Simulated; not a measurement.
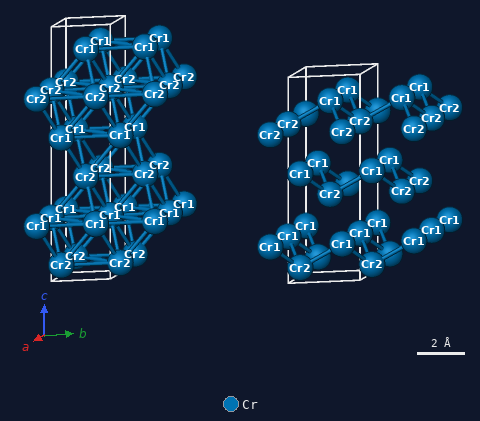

Two geometries of a crystal of Cr (built on the grey arsenic (A7)_166 type) (coarse preliminary run), drawn at one scale. One is the start of a relaxation, the other its converged end. Style: ball-and-stick. Shown: the conventional cell (3 times the calculation's cell), repeated 2 × 2 × 1 with one cell outlined, slightly off an axis. Lengths and directions refer to the drawn axes.

Method: DFT PBEsol, scalar-relativistic, plane waves, PAW. (plane-wave cutoff 420 eV; k-point mesh 6 × 6 × 6; occupations gaussian; smearing width 0.1 eV; no spin polarisation; cell and atoms relaxed; force threshold 0.04 eV/Å; at most 70 steps)

### Which one is relaxed?

The left one is the relaxed one. Case: grey arsenic (A7) type (R-3m, No. 166). The energy falls by 908 meV per atom in 8 accepted moves (10 points after the start). Largest force component: 2.7 eV/Å at the start, 0.0023 eV/Å at the end. Pressure: −8.53 GPa at the start and −0.01 GPa at the end. At 2 points the geometry stayed and the basis and grid were re-selected for the new cell (energy shift of 23.6 meV per atom at most each time). The largest moves relative to the cell, 0.25 Å, are those of Cr1 and Cr2. Cr1 goes along +c. Cell: a = b 3.242 → 2.667 Å (−17.7 %), c 9.017 → 11.149 Å (+23.6 %). Volume −16.3 %. Near-neighbour distances that change, for instance: Cr1–Cr1 3.242 → 2.667 Å, Cr1–Cr2 2.673 → 2.413 Å, Cr1–Cr2 (another image) 2.170 → 2.414 Å. Bond angles that change, for instance: Cr2–Cr1–Cr2 96.7° → 67.1°. The space group stays R-3m (No. 166). The run took roughly 15 core-seconds on a shared host.
